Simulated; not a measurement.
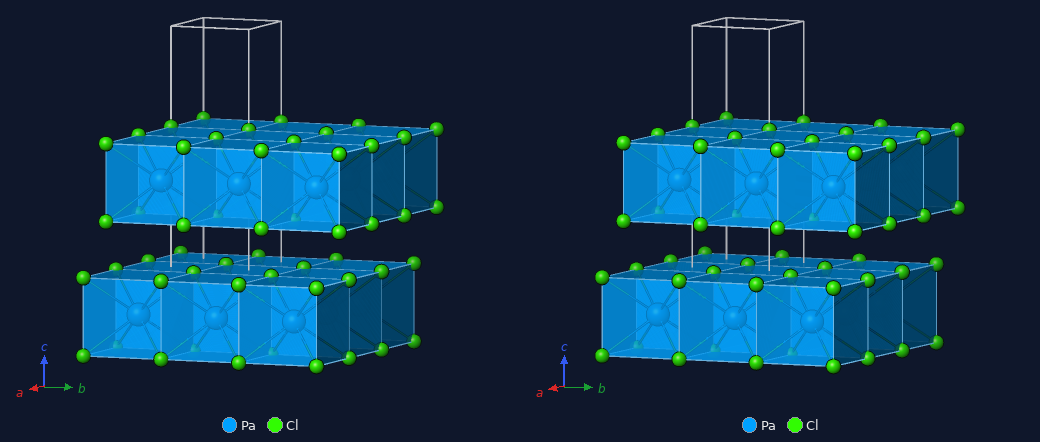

Polyhedra are drawn about Pa (bonds: Cl–Pa below 3.2 Å); other atoms are plain spheres. Two views of the same piece.

PaCl₂ (space group I4/mmm, No. 139). Coordinates: coordinates from a relaxation at fixed volume with the program, DFT LDA, scalar-relativistic, plane waves, PAW; the starting structure was generated, so it need not be a known form of this composition.

Question: What figure surrounds each Pa atom, and what does it share with the other drawn polyhedra?

Answer: Pa: PaCl8 cube, sharing edges with four neighbours and faces with four neighbours.

Question: How do these polyhedra hang together as a whole?

Answer: They form layers of edge- and face-sharing cubes parallel to (001).

Question: How far apart are the centres of linked polyhedra?

Answer: Centre to centre across a shared edge: 4.75 Å; across a shared face: 3.36 Å.

Time and hardware: the LDA fixed-volume relaxation behind this (3 atoms in its input) took 71 s (wall time) on 4 threads (processor not recorded). The program was a development build.
